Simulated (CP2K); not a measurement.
# GFN2-xTB run of C3H2FP (SMILES C#C/P=C/F)

Aim: the energy difference between two shapes of C3H2FP at GFN2-xTB, from 2 runs. 

The results are computed with CP2K 2026.2.

### Step 1. The molecule

C3H2FP: 7 atoms, total charge 0, spin state singlet. SMILES: `C#C/P=C/F`. The coordinates come from a GFN2-xTB relaxation.

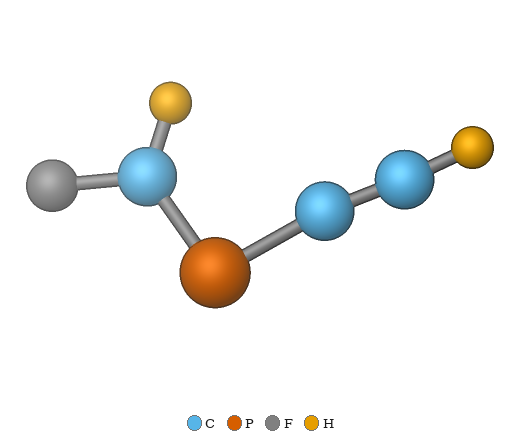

Viewed from a chosen angle; carbon blue, phosphorus orange, fluorine grey, hydrogen amber.

### Step 2. A single-point energy at GFN2-xTB

run.inp

```
&GLOBAL
  PROJECT run
  RUN_TYPE ENERGY
  PRINT_LEVEL MEDIUM
&END GLOBAL

&FORCE_EVAL
  METHOD QUICKSTEP
  &DFT
    &QS
      METHOD XTB
      EPS_DEFAULT 1.0E-10
      &XTB
        GFN_TYPE TBLITE
        &TBLITE
          METHOD GFN2
        &END TBLITE
        CHECK_ATOMIC_CHARGES F
      &END XTB
    &END QS
    &POISSON
      PERIODIC NONE
      POISSON_SOLVER ANALYTIC
    &END POISSON
    &SCF
      SCF_GUESS ATOMIC
      EPS_SCF 1.0E-07
      MAX_SCF 150
      ADDED_MOS 8
      &DIAGONALIZATION
        ALGORITHM STANDARD
      &END DIAGONALIZATION
      &MIXING
        METHOD DIRECT_P_MIXING
        ALPHA 0.4
      &END MIXING
      &SMEAR ON
        METHOD FERMI_DIRAC
        ELECTRONIC_TEMPERATURE [K] 300
      &END SMEAR
    &END SCF
    &PRINT
      &MOMENTS
        PERIODIC F
        REFERENCE COM
        MAX_MOMENT 1
      &END MOMENTS
      &MO ON
        ENERGIES T
        OCCUPATION_NUMBERS T
        NDIGITS 6
        &EACH
          QS_SCF 0
        &END EACH
        ADD_LAST NUMERIC
      &END MO
      &HIRSHFELD OFF
      &END HIRSHFELD
    &END PRINT
  &END DFT
  &SUBSYS
    &CELL
      ABC 13.7 14.6 17.3
      PERIODIC NONE
    &END CELL
    &COORD
      C      6.106390     6.675790    10.472220
      C      6.133090     7.407670     9.517480
      P      5.994390     8.599550     8.232280
      C      7.126360     7.904080     7.208450
      F      7.413280     8.466700     6.022580
      H      6.135490     6.000450    11.277420
      H      7.705610     7.005460     7.378710
    &END COORD
  &END SUBSYS
&END FORCE_EVAL
```

Command:

```bash
$ OMP_NUM_THREADS=1 cp2k.psmp -i run.inp > run.out 2>&1
```

What it wrote:

```text
CP2K| version string:                                       CP2K version 2026.2
[...]
 GLOBAL| Method name                                                        CP2K
[...]
 GLOBAL| Run type                                                         ENERGY
[...]
                             - Atoms:                                          7
[...]
                             - Spherical basis functions:                     27
[...]
 Number of electrons:                                                         26
[...]
  *** SCF run converged in    15 steps ***
[...]
  Fermi energy:                                                -0.32184064194675
[...]
 TB_DIPOLE| Moment [Debye]         -0.53749169      -0.64204715       1.70711377
 TB_DIPOLE| Derivative [a.u.]       0.00000000       0.00000000       0.00000000
[...]
 ENERGY| Total FORCE_EVAL ( QS ) energy [hartree]            -14.566239452610159
[...]
```

Wall time 0.47 s (1 thread of Arm Neoverse N1, shared host); peak memory 0.14 GiB.

### Step 3. The distorted shape

mol.inp

```
&GLOBAL
  PROJECT_NAME mol
  RUN_TYPE ENERGY
  PRINT_LEVEL MEDIUM
&END GLOBAL

&FORCE_EVAL
  METHOD QS
  &DFT
    CHARGE 0
    MULTIPLICITY 1
    &QS
      METHOD XTB
      EPS_DEFAULT 1.0E-10
      &XTB
        GFN_TYPE TBLITE
        &TBLITE
          METHOD GFN2
        &END TBLITE
        CHECK_ATOMIC_CHARGES F
      &END XTB
    &END QS
    &POISSON
      PERIODIC NONE
      POISSON_SOLVER ANALYTIC
    &END POISSON
    &SCF
      SCF_GUESS ATOMIC
      EPS_SCF 1.0E-07
      MAX_SCF 150
      ADDED_MOS 8
      &DIAGONALIZATION
        ALGORITHM STANDARD
      &END DIAGONALIZATION
      &MIXING
        METHOD DIRECT_P_MIXING
        ALPHA 0.4
      &END MIXING
      &SMEAR ON
        METHOD FERMI_DIRAC
        ELECTRONIC_TEMPERATURE [K] 300
      &END SMEAR
    &END SCF
    &PRINT
      &MOMENTS
        PERIODIC F
        REFERENCE COM
        MAX_MOMENT 1
      &END MOMENTS
      &MO ON
        ENERGIES T
        OCCUPATION_NUMBERS T
        NDIGITS 6
        &EACH
          QS_SCF 0
        &END EACH
        ADD_LAST NUMERIC
      &END MO
      &HIRSHFELD OFF
      &END HIRSHFELD
    &END PRINT
  &END DFT
  &SUBSYS
    &CELL
      ABC [angstrom] 13.7 14.6 17.2
      PERIODIC NONE
    &END CELL
    &COORD
      C      6.097101     6.626106    10.442906
      C      6.114570     7.392690     9.417552
      P      6.008279     8.578806     8.165599
      C      7.140785     7.910250     7.137135
      F      7.443497     8.453906     5.976816
      H      6.115656     6.021194    11.223184
      H      7.691721     7.019446     7.370404
    &END COORD
  &END SUBSYS
&END FORCE_EVAL
```

Command:

```bash
$ OMP_NUM_THREADS=1 cp2k.psmp -i mol.inp > mol.out 2>&1
```

What it wrote:

```text
CP2K| version string:                                       CP2K version 2026.2
[...]
 GLOBAL| Method name                                                        CP2K
[...]
 GLOBAL| Run type                                                         ENERGY
[...]
                             - Atoms:                                          7
[...]
                             - Spherical basis functions:                     27
[...]
 Number of electrons:                                                         26
[...]
  *** SCF run converged in    16 steps ***
[...]
  Fermi energy:                                                -0.32241871495579
[...]
 TB_DIPOLE| Moment [Debye]         -0.44507317      -0.65172964       1.57426311
 TB_DIPOLE| Derivative [a.u.]       0.00000000       0.00000000       0.00000000
[...]
 ENERGY| Total FORCE_EVAL ( QS ) energy [hartree]            -14.551941680014076
[...]
```

Wall time 0.47 s (1 thread of Arm Neoverse N1, shared host); peak memory 0.14 GiB.

### Step 4. Summary of results

At GFN2-xTB:

```
                                                  quantity         value
                                 first shape: total energy  -14.56624 Eh
    first shape: dipole moment (from atomic charges alone)        1.90 D
                                  first shape: HOMO energy     -10.69 eV
                                  first shape: LUMO energy      -7.86 eV
                                first shape: HOMO–LUMO gap       2.83 eV
                             distorted shape: total energy  -14.55194 Eh
distorted shape: dipole moment (from atomic charges alone)        1.76 D
                              distorted shape: HOMO energy     -10.62 eV
                              distorted shape: LUMO energy      -7.88 eV
                            distorted shape: HOMO–LUMO gap       2.75 eV
                    energy change with the atoms displaced      0.389 eV
```

With the atoms displaced the energy rises by 0.39 eV (37.5 kJ/mol). The dipole (first shape) comes from point charges on the atoms alone, without atomic dipoles, so it is partial. The dipole (distorted shape) comes from point charges on the atoms alone, without atomic dipoles, so it is partial.
